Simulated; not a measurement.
Input of the run:

```
crystal:
  lattice:
    - [4.1691154079, 0.0, 0.0]
    - [-2.0845577039, 3.6105598546, 0.0]
    - [0.0, 0.0, 6.9996978999]
  atoms:
    - { symbol: Cm, position: [0.0, 0.0, 0.0], spin: 6.0, spin_axis: [1.0, 1.0, 1.0] }
    - { symbol: Se, position: [0.3333333333, 0.6666666667, 0.2157403824] }
    - { symbol: Se, position: [0.6666666667, 0.3333333333, 0.7842596176] }
basis:
  ecutwfc: 420
  ecutrho_ratio: 4
kpoints:
  mp_grid: { grid: [10, 10, 6] }
hamiltonian:
  xc: pbe
scf:
  occupations: { method: gaussian, width: 0.05 }
output:
  forces: true
  stress: true
  eigenvalues: true
  populations: true
  hubbard: { sites: [{ species: Cm, l: f }] }
  dos: { projected: true, de: 0.02 }
magnetization:
  noncollinear: true
  spin_orbit: true
```

What does the calculation give for the electronic structure?

It is a metal. The density of states at the Fermi level is about 2.1 per eV and cell (mean within 0.25 eV), or 0.71 per atom. By projected weight, the states within 0.3 eV of the Fermi level are Se 4p (75 %) and Cm 5f (20 %). Over the range shown, the centre of the Cm 5f weight lies 0.1 eV below the Fermi level, and about 50 % of the shell is filled.

The run is magnetic, with a net spin moment of 5.8 μB a cell, so time reversal doesn't pair the spinor levels. The run may have settled in a state above the lowest, so this need not be the ground state. The structure was built from a prototype or by substitution, so it need not be a known phase.

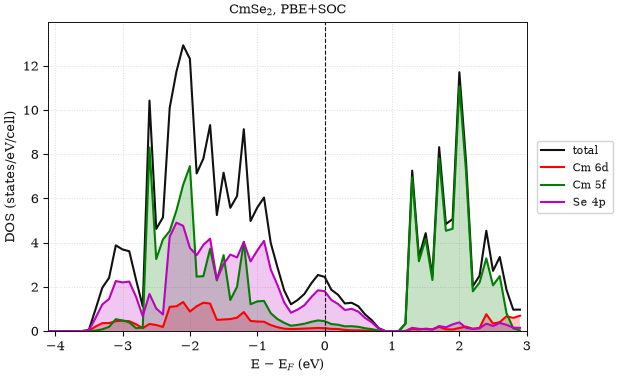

Density of states. Energies are counted from the Fermi level. The partial curves are projected on Löwdin-orthogonalised atomic shells.

Time and hardware: the PBE single point with spin-orbit coupling behind this (3 atoms in its input) took 2.8 min of wall time on 4 threads (processor not recorded). The program was a development build.
